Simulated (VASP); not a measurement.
Geometry relaxation, with input and output: Mg₂Si (part 1 of 5)

The run: geometry relaxation of Mg₂Si (slab, 15 atoms in the cell). Method and program: Kohn-Sham DFT of a periodic cell, r2SCAN with rVV10, VASP PAW PBE potentials, recommended (VASP 6.6.1).

The run did not end well. It belongs to a series of runs on one base structure; here: ladder = r2scan-rvv10.

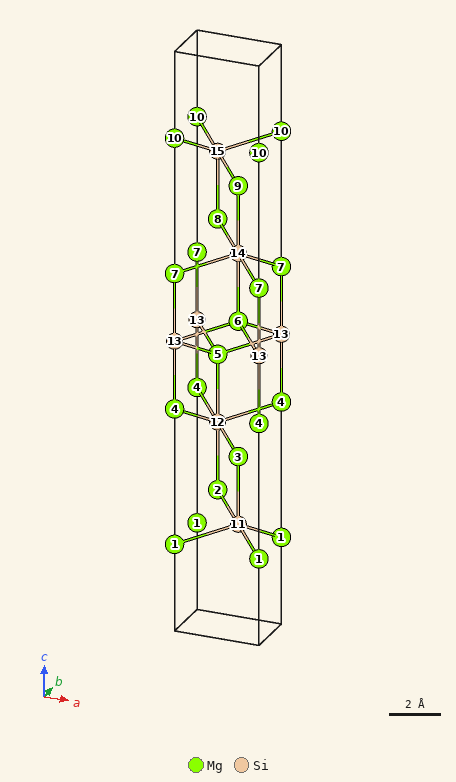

*The starting structure (ball-and-stick view of the cell of the calculation, with the vacuum cut short, seen slightly off an axis; atoms are numbered from 1 in the order of the input). An atom can appear more than once, as a periodic image.*

Near neighbours in the periodic cell (some may lie outside the picture): Mg has 3 Si at 2.74 Å; Mg has 4 Si at 2.74 Å; Si has 7 Mg at 2.74 Å; Si has 8 Mg at 2.74 Å.

## INCAR
```
SYSTEM = Mg2Si
ALGO = Normal
BPARAM = 11.95
CPARAM = 0.0093
DIPOL = 0.5 0.5 0.500
EDIFF = 1E-6
EDIFFG = -0.01
ENCUT = 520
IBRION = 2
IDIPOL = 3
ISIF = 2
ISMEAR = 0
IVDW_NL = 2
KPAR = 4
LASPH = .TRUE.
LCHARG = .FALSE.
LDIPOL = .TRUE.
LMIXTAU = .TRUE.
LREAL = .FALSE.
LUSE_VDW = .TRUE.
LWAVE = .FALSE.
METAGGA = R2SCAN
NELM = 120
NSW = 90
PREC = Accurate
SIGMA = 0.03
```

## KPOINTS
```
k-points
0
G
  8 8 1
  0 0 0
```

## POSCAR
```
Mg2Si
1.0
    4.4676420400      0.0000000000      0.0000000000
   -2.2338210700      3.8690915100      0.0000000000
    0.0000000000      0.0000000000     30.4151427400
Mg Si
10 5
Direct
    0.0000000000      0.0000000000      0.2301485200
    0.3333330000      0.6666670000      0.2901151500
    0.6666670000      0.3333330000      0.3500817800
    0.0000000000      0.0000000000      0.4100484100
    0.3333330000      0.6666670000      0.4700150400
    0.6666670000      0.3333330000      0.5299816700
    0.0000000000      0.0000000000      0.5899515900
    0.3333330000      0.6666670000      0.6499182200
    0.6666670000      0.3333330000      0.7098848500
    1.0000000000      1.0000000000      0.7698514800
    0.6666670000      0.3333330000      0.2601301900
    0.3333330000      0.6666670000      0.3800667400
    0.0000000000      0.0000000000      0.5000000000
    0.6666670000      0.3333330000      0.6199332600
    0.3333330000      0.6666670000      0.7398665300
```

Hardware: 4 threads of AMD EPYC (Zen 5), 450 GiB of memory available, shared host.

Launch command:
```bash
cat potpaw_PBE.64/Mg/POTCAR potpaw_PBE.64/Si/POTCAR > POTCAR
mpirun -np 4 vasp_std > vasp.out
```

## OSZICAR
```
N       E                     dE             d eps       ncg     rms          rms(c)
DAV:   1     0.860761599570E+02    0.86076E+02   -0.12568E+04   560   0.105E+03
DAV:   2    -0.765574497803E+02   -0.16263E+03   -0.15679E+03   728   0.150E+02
DAV:   3    -0.909710495364E+02   -0.14414E+02   -0.13908E+02   696   0.416E+01
DAV:   4    -0.915393574194E+02   -0.56831E+00   -0.56679E+00   768   0.985E+00
DAV:   5    -0.915628236432E+02   -0.23466E-01   -0.23462E-01   860   0.211E+00    0.957E+00
DAV:   6    -0.881524932786E+02    0.34103E+01   -0.65162E+00   688   0.834E+00    0.617E+00
DAV:   7    -0.867964597250E+02    0.13560E+01   -0.27442E+00   688   0.572E+00    0.275E+00
DAV:   8    -0.884659849313E+02   -0.16695E+01   -0.24173E-01   684   0.344E+00    0.858E-01
DAV:   9    -0.862039416946E+02    0.22620E+01   -0.34604E-01   644   0.303E+00    0.293E-01
DAV:  10    -0.872567561370E+02   -0.10528E+01   -0.11085E-01   604   0.216E+00    0.114E-01
DAV:  11    -0.865930887498E+02    0.66367E+00   -0.26543E-02   616   0.112E+00    0.942E-02
DAV:  12    -0.860876500070E+02    0.50544E+00   -0.21972E-02   624   0.101E+00    0.573E-02
DAV:  13    -0.859968440314E+02    0.90806E-01   -0.20722E-03   712   0.326E-01    0.434E-02
DAV:  14    -0.856543046180E+02    0.34254E+00   -0.85786E-03   632   0.604E-01    0.396E-02
DAV:  15    -0.852535366140E+02    0.40077E+00   -0.29035E-02   576   0.114E+00    0.355E-02
DAV:  16    -0.851686200608E+02    0.84917E-01   -0.18293E-03   660   0.268E-01    0.315E-02
DAV:  17    -0.850568567549E+02    0.11176E+00   -0.41700E-03   584   0.413E-01    0.230E-02
DAV:  18    -0.849381827832E+02    0.11867E+00   -0.26603E-02   560   0.108E+00    0.336E-02
DAV:  19    -0.849290737358E+02    0.91090E-02   -0.52180E-04   652   0.129E-01    0.280E-02
DAV:  20    -0.849281454967E+02    0.92824E-03   -0.31728E-05   624   0.364E-02    0.268E-02
DAV:  21    -0.849303617012E+02   -0.22162E-02   -0.16699E-05   708   0.233E-02    0.271E-02
DAV:  22    -0.849372866202E+02   -0.69249E-02   -0.23951E-04   568   0.100E-01    0.253E-02
DAV:  23    -0.850190560671E+02   -0.81769E-01   -0.37372E-02   560   0.102E+00    0.315E-02
DAV:  24    -0.850142921421E+02    0.47639E-02   -0.76466E-04   608   0.145E-01    0.304E-02
DAV:  25    -0.850132571487E+02    0.10350E-02   -0.49505E-05   636   0.459E-02    0.297E-02
DAV:  26    -0.850134790699E+02   -0.22192E-03   -0.25696E-06   636   0.993E-03    0.302E-02
DAV:  27    -0.850129761591E+02    0.50291E-03   -0.21801E-06   464   0.917E-03    0.302E-02
DAV:  28    -0.850326850455E+02   -0.19709E-01   -0.47037E-03   560   0.399E-01    0.462E-02
DAV:  29    -0.850333286752E+02   -0.64363E-03   -0.16849E-04   640   0.704E-02    0.547E-02
DAV:  30    -0.850334363702E+02   -0.10770E-03   -0.16682E-05   604   0.256E-02    0.585E-02
DAV:  31    -0.850340781284E+02   -0.64176E-03   -0.40188E-05   560   0.446E-02    0.486E-02
DAV:  32    -0.850303633938E+02    0.37147E-02   -0.86379E-04   560   0.182E-01    0.898E-02
DAV:  33    -0.850339457517E+02   -0.35824E-02   -0.19021E-04   568   0.856E-02    0.869E-02
DAV:  34    -0.850422511301E+02   -0.83054E-02   -0.23503E-03   560   0.301E-01    0.355E-02
DAV:  35    -0.850434156953E+02   -0.11646E-02   -0.28268E-04   576   0.919E-02    0.361E-02
DAV:  36    -0.850480074806E+02   -0.45918E-02   -0.12113E-03   560   0.221E-01    0.686E-02
DAV:  37    -0.850474323125E+02    0.57517E-03   -0.22239E-03   560   0.300E-01    0.826E-02
DAV:  38    -0.850470617495E+02    0.37056E-03   -0.14760E-04   576   0.697E-02    0.629E-02
DAV:  39    -0.850386999136E+02    0.83618E-02   -0.51996E-03   560   0.465E-01    0.357E-02
DAV:  40    -0.850362677753E+02    0.24321E-02   -0.51445E-04   592   0.155E-01    0.355E-02
DAV:  41    -0.850361206857E+02    0.14709E-03   -0.21556E-05   644   0.271E-02    0.342E-02
DAV:  42    -0.850333706582E+02    0.27500E-02   -0.26855E-04   596   0.115E-01    0.269E-02
DAV:  43    -0.850310712081E+02    0.22995E-02   -0.50719E-04   560   0.161E-01    0.188E-02
DAV:  44    -0.850284742880E+02    0.25969E-02   -0.23370E-04   592   0.110E-01    0.169E-02
DAV:  45    -0.850283956397E+02    0.78648E-04   -0.17597E-05   544   0.282E-02    0.163E-02
DAV:  46    -0.850281041878E+02    0.29145E-03   -0.65425E-06   632   0.184E-02    0.161E-02
DAV:  47    -0.850103608171E+02    0.17743E-01   -0.11388E-02   560   0.533E-01    0.344E-02
DAV:  48    -0.850103661831E+02   -0.53660E-05   -0.17352E-04   704   0.618E-02    0.372E-02
DAV:  49    -0.850103613229E+02    0.48602E-05   -0.54542E-06   680   0.154E-02    0.374E-02
DAV:  50    -0.850103158668E+02    0.45456E-04   -0.13927E-04   568   0.104E-01    0.409E-02
DAV:  51    -0.850103916392E+02   -0.75772E-04   -0.76143E-04   568   0.221E-01    0.329E-02
DAV:  52    -0.850103977163E+02   -0.60771E-05   -0.28470E-05   568   0.309E-02    0.320E-02
DAV:  53    -0.850104502562E+02   -0.52540E-04   -0.44538E-05   576   0.582E-02    0.311E-02
DAV:  54    -0.850102412609E+02    0.20900E-03   -0.11988E-04   560   0.962E-02    0.310E-02
DAV:  55    -0.850098432378E+02    0.39802E-03   -0.13031E-03   568   0.231E-01    0.334E-02
DAV:  56    -0.850091796924E+02    0.66355E-03   -0.34684E-04   572   0.991E-02    0.405E-02
DAV:  57    -0.850093978935E+02   -0.21820E-03   -0.52439E-05   568   0.603E-02    0.436E-02
DAV:  58    -0.850090038530E+02    0.39404E-03   -0.86760E-04   568   0.197E-01    0.437E-02
DAV:  59    -0.850115089179E+02   -0.25051E-02   -0.11491E-03   560   0.248E-01    0.426E-02
DAV:  60    -0.850109820065E+02    0.52691E-03   -0.41625E-05   568   0.408E-02    0.446E-02
DAV:  61    -0.850170327971E+02   -0.60508E-02   -0.44842E-03   560   0.355E-01    0.532E-02
DAV:  62    -0.850149934193E+02    0.20394E-02   -0.24001E-04   568   0.108E-01    0.488E-02
DAV:  63    -0.850150987706E+02   -0.10535E-03   -0.14073E-05   620   0.273E-02    0.437E-02
DAV:  64    -0.850158651092E+02   -0.76634E-03   -0.95820E-05   560   0.776E-02    0.386E-02
DAV:  65    -0.850148167104E+02    0.10484E-02   -0.46632E-05   560   0.468E-02    0.309E-02
DAV:  66    -0.850100017885E+02    0.48149E-02   -0.14768E-03   584   0.288E-01    0.279E-02
DAV:  67    -0.850125542509E+02   -0.25525E-02   -0.23278E-04   560   0.111E-01    0.264E-02
DAV:  68    -0.850111048533E+02    0.14494E-02   -0.31148E-04   560   0.125E-01    0.285E-02
DAV:  69    -0.850110359481E+02    0.68905E-04   -0.16346E-04   560   0.108E-01    0.299E-02
DAV:  70    -0.850107167936E+02    0.31915E-03   -0.33810E-05   608   0.459E-02    0.333E-02
DAV:  71    -0.850120551128E+02   -0.13383E-02   -0.50222E-04   572   0.179E-01    0.246E-02
DAV:  72    -0.850118594359E+02    0.19568E-03   -0.71391E-06   584   0.164E-02    0.241E-02
DAV:  73    -0.850121502640E+02   -0.29083E-03   -0.37156E-06   536   0.149E-02    0.241E-02
DAV:  74    -0.850117460496E+02    0.40421E-03   -0.17294E-05   568   0.293E-02    0.236E-02
DAV:  75    -0.850104553546E+02    0.12907E-02   -0.19134E-04   568   0.110E-01    0.250E-02
DAV:  76    -0.850104543764E+02    0.97826E-06   -0.96975E-05   568   0.875E-02    0.188E-02
DAV:  77    -0.850103496279E+02    0.10475E-03   -0.94917E-06   604   0.199E-02    0.183E-02
DAV:  78    -0.850106481257E+02   -0.29850E-03   -0.11071E-05   568   0.273E-02    0.234E-02
DAV:  79    -0.850096814860E+02    0.96664E-03   -0.17322E-03   568   0.317E-01    0.371E-02
DAV:  80    -0.850097401769E+02   -0.58691E-04   -0.33421E-04   568   0.139E-01    0.420E-02
DAV:  81    -0.850100175488E+02   -0.27737E-03   -0.52883E-05   584   0.589E-02    0.476E-02
DAV:  82    -0.850095993220E+02    0.41823E-03   -0.11712E-04   576   0.870E-02    0.503E-02
DAV:  83    -0.850096145589E+02   -0.15237E-04   -0.26155E-05   612   0.464E-02    0.528E-02
DAV:  84    -0.850094547534E+02    0.15981E-03   -0.14392E-05   576   0.300E-02    0.534E-02
DAV:  85    -0.850096246150E+02   -0.16986E-03   -0.51850E-06   540   0.207E-02    0.529E-02
DAV:  86    -0.850088920984E+02    0.73252E-03   -0.17973E-04   560   0.118E-01    0.569E-02
DAV:  87    -0.850089306078E+02   -0.38509E-04   -0.11902E-06   576   0.717E-03    0.574E-02
DAV:  88    -0.850089242572E+02    0.63506E-05   -0.10647E-07   500   0.214E-03    0.575E-02
DAV:  89    -0.850092891334E+02   -0.36488E-03   -0.26651E-05   560   0.424E-02    0.584E-02
DAV:  90    -0.850093284900E+02   -0.39357E-04   -0.17907E-05   568   0.406E-02    0.581E-02
DAV:  91    -0.850111246034E+02   -0.17961E-02   -0.10398E-03   560   0.234E-01    0.412E-02
DAV:  92    -0.850110307330E+02    0.93870E-04   -0.29578E-05   640   0.327E-02    0.391E-02
DAV:  93    -0.850110043553E+02    0.26378E-04   -0.83137E-05   568   0.882E-02    0.393E-02
DAV:  94    -0.850091669151E+02    0.18374E-02   -0.35399E-04   560   0.135E-01    0.416E-02
DAV:  95    -0.850090971341E+02    0.69781E-04   -0.43327E-05   584   0.571E-02    0.409E-02
DAV:  96    -0.850135737897E+02   -0.44767E-02   -0.41130E-03   560   0.362E-01    0.190E-02
DAV:  97    -0.850140656195E+02   -0.49183E-03   -0.14936E-04   668   0.886E-02    0.148E-02
DAV:  98    -0.850149958004E+02   -0.93018E-03   -0.59140E-05   576   0.622E-02    0.136E-02
DAV:  99    -0.850144014499E+02    0.59435E-03   -0.23463E-05   568   0.393E-02    0.156E-02
DAV: 100    -0.850141446278E+02    0.25682E-03   -0.23019E-05   568   0.430E-02    0.162E-02
DAV: 101    -0.850168379271E+02   -0.26933E-02   -0.47235E-04   564   0.175E-01    0.222E-02
DAV: 102    -0.850170405854E+02   -0.20266E-03   -0.76065E-06   708   0.201E-02    0.236E-02
DAV: 103    -0.850171264865E+02   -0.85901E-04   -0.14796E-06   500   0.110E-02    0.237E-02
DAV: 104    -0.850173356443E+02   -0.20916E-03   -0.26271E-05   568   0.472E-02    0.264E-02
DAV: 105    -0.850173087421E+02    0.26902E-04   -0.42908E-06   552   0.218E-02    0.259E-02
DAV: 106    -0.850174856775E+02   -0.17694E-03   -0.93861E-05   576   0.707E-02    0.242E-02
DAV: 107    -0.850178193827E+02   -0.33371E-03   -0.47534E-06   660   0.172E-02    0.223E-02
DAV: 108    -0.850178088774E+02    0.10505E-04   -0.17999E-07   480   0.307E-03    0.220E-02
DAV: 109    -0.850198671979E+02   -0.20583E-02   -0.14084E-04   568   0.103E-01    0.185E-02
DAV: 110    -0.850195447656E+02    0.32243E-03   -0.10275E-04   596   0.838E-02    0.143E-02
DAV: 111    -0.850204123898E+02   -0.86762E-03   -0.30786E-05   628   0.433E-02    0.146E-02
DAV: 112    -0.850201889793E+02    0.22341E-03   -0.20140E-05   564   0.375E-02    0.144E-02
DAV: 113    -0.850196180889E+02    0.57089E-03   -0.71657E-05   568   0.618E-02    0.145E-02
DAV: 114    -0.850170004670E+02    0.26176E-02   -0.51820E-04   560   0.192E-01    0.150E-02
DAV: 115    -0.850142557071E+02    0.27448E-02   -0.10078E-03   560   0.256E-01    0.155E-02
DAV: 116    -0.850126995569E+02    0.15562E-02   -0.10914E-03   560   0.267E-01    0.111E-02
DAV: 117    -0.850110649803E+02    0.16346E-02   -0.63018E-04   560   0.255E-01    0.854E-03
DAV: 118    -0.850117083030E+02   -0.64332E-03   -0.11248E-04   560   0.110E-01    0.808E-03
DAV: 119    -0.850115063214E+02    0.20198E-03   -0.33414E-06   592   0.136E-02    0.804E-03
DAV: 120    -0.850109275974E+02    0.57872E-03   -0.19705E-05   560   0.331E-02
   1 F= -.85010928E+02 E0= -.85010928E+02  d E =-.850109E+02
       N       E                     dE             d eps       ncg     rms          rms(c)
DAV:   1    -0.850614868449E+02   -0.49981E-01   -0.36201E-01   560   0.243E+00    0.137E-01
DAV:   2    -0.850638010616E+02   -0.23142E-02   -0.22319E-02   616   0.753E-01    0.569E-02
DAV:   3    -0.850659724260E+02   -0.21714E-02   -0.14063E-03   704   0.216E-01    0.363E-02
DAV:   4    -0.850629918265E+02    0.29806E-02   -0.18173E-03   560   0.324E-01    0.153E-02
DAV:   5    -0.850647736524E+02   -0.17818E-02   -0.54564E-04   568   0.204E-01    0.930E-03
DAV:   6    -0.850629701249E+02    0.18035E-02   -0.69213E-04   560   0.235E-01    0.599E-03
DAV:   7    -0.850624747561E+02    0.49537E-03   -0.12483E-04   576   0.747E-02    0.435E-03
DAV:   8    -0.850625005700E+02   -0.25814E-04   -0.10298E-04   560   0.669E-02    0.215E-03
DAV:   9    -0.850614364550E+02    0.10641E-02   -0.25677E-04   568   0.122E-01    0.238E-03
DAV:  10    -0.850621066054E+02   -0.67015E-03   -0.38161E-05   568   0.492E-02    0.206E-03
DAV:  11    -0.850619851503E+02    0.12146E-03   -0.12906E-05   580   0.322E-02    0.194E-03
DAV:  12    -0.850613506539E+02    0.63450E-03   -0.27546E-04   560   0.145E-01    0.207E-03
DAV:  13    -0.850617317486E+02   -0.38109E-03   -0.12230E-04   592   0.997E-02    0.179E-03
DAV:  14    -0.850617385048E+02   -0.67562E-05   -0.45929E-06   580   0.180E-02    0.180E-03
DAV:  15    -0.850617187983E+02    0.19707E-04   -0.86614E-07   496   0.729E-03    0.182E-03
DAV:  16    -0.850619072360E+02   -0.18844E-03   -0.10930E-04   560   0.885E-02    0.152E-03
DAV:  17    -0.850620658090E+02   -0.15857E-03   -0.55193E-04   560   0.164E-01    0.148E-03
DAV:  18    -0.850611017492E+02    0.96406E-03   -0.32397E-04   560   0.149E-01    0.229E-03
DAV:  19    -0.850617121050E+02   -0.61036E-03   -0.31813E-04   560   0.151E-01    0.190E-03
DAV:  20    -0.850620370236E+02   -0.32492E-03   -0.13047E-04   560   0.896E-02    0.219E-03
DAV:  21    -0.850622091174E+02   -0.17209E-03   -0.15400E-04   560   0.743E-02    0.238E-03
DAV:  22    -0.850622217879E+02   -0.12671E-04   -0.61009E-06   532   0.192E-02    0.291E-03
DAV:  23    -0.850622135011E+02    0.82868E-05   -0.10544E-05   568   0.299E-02    0.309E-03
DAV:  24    -0.850622306212E+02   -0.17120E-04   -0.21105E-05   560   0.280E-02    0.273E-03
DAV:  25    -0.850622331585E+02   -0.25372E-05   -0.13883E-06   464   0.710E-03    0.266E-03
DAV:  26    -0.850622105320E+02    0.22626E-04   -0.12330E-05   560   0.166E-02    0.226E-03
DAV:  27    -0.850622211574E+02   -0.10625E-04   -0.30704E-06   464   0.121E-02    0.175E-03
DAV:  28    -0.850622260210E+02   -0.48637E-05   -0.72441E-06   504   0.120E-02    0.754E-04
DAV:  29    -0.850622329778E+02   -0.69568E-05   -0.12081E-06   492   0.725E-03    0.437E-04
DAV:  30    -0.850622319675E+02    0.10103E-05   -0.14449E-07   456   0.294E-03    0.410E-04
DAV:  31    -0.850622328288E+02   -0.86123E-06   -0.73409E-08   444   0.207E-03
   2 F= -.85062233E+02 E0= -.85062233E+02  d E =-.513052E-01
       N       E                     dE             d eps       ncg     rms          rms(c)
DAV:   1    -0.851194538656E+02   -0.57222E-01   -0.31258E+00   560   0.722E+00    0.460E-01
DAV:   2    -0.851356671955E+02   -0.16213E-01   -0.16080E-01   664   0.188E+00    0.183E-01
DAV:   3    -0.851315196736E+02    0.41475E-02   -0.12198E-02   668   0.582E-01    0.142E-01
DAV:   4    -0.851243671994E+02    0.71525E-02   -0.71863E-03   592   0.521E-01    0.592E-02
DAV:   5    -0.851268485595E+02   -0.24814E-02   -0.24540E-03   592   0.333E-01    0.242E-02
DAV:   6    -0.851251454193E+02    0.17031E-02   -0.26693E-03   568   0.349E-01    0.175E-02
DAV:   7    -0.851245884038E+02    0.55702E-03   -0.12483E-03   584   0.264E-01    0.128E-02
DAV:   8    -0.851243973611E+02    0.19104E-03   -0.19697E-04   600   0.113E-01    0.731E-03
DAV:   9    -0.851245634559E+02   -0.16609E-03   -0.19697E-04   576   0.126E-01    0.351E-03
DAV:  10    -0.851243989191E+02    0.16454E-03   -0.19818E-04   572   0.115E-01    0.334E-03
DAV:  11    -0.851247110988E+02   -0.31218E-03   -0.36978E-04   576   0.161E-01    0.204E-03
DAV:  12    -0.851247724249E+02   -0.61326E-04   -0.11180E-04   592   0.107E-01    0.157E-03
DAV:  13    -0.851247708271E+02    0.15977E-05   -0.53957E-05   580   0.689E-02    0.150E-03
DAV:  14    -0.851248000666E+02   -0.29239E-04   -0.38625E-05   576   0.622E-02    0.108E-03
```

Timing: the VASP run behind this (15 atoms in its input) was stopped at its time limit after 2 h of wall time on 4 MPI ranks of AMD EPYC 9R45 (Zen 5). The machine was shared with other jobs, which can slow a run.
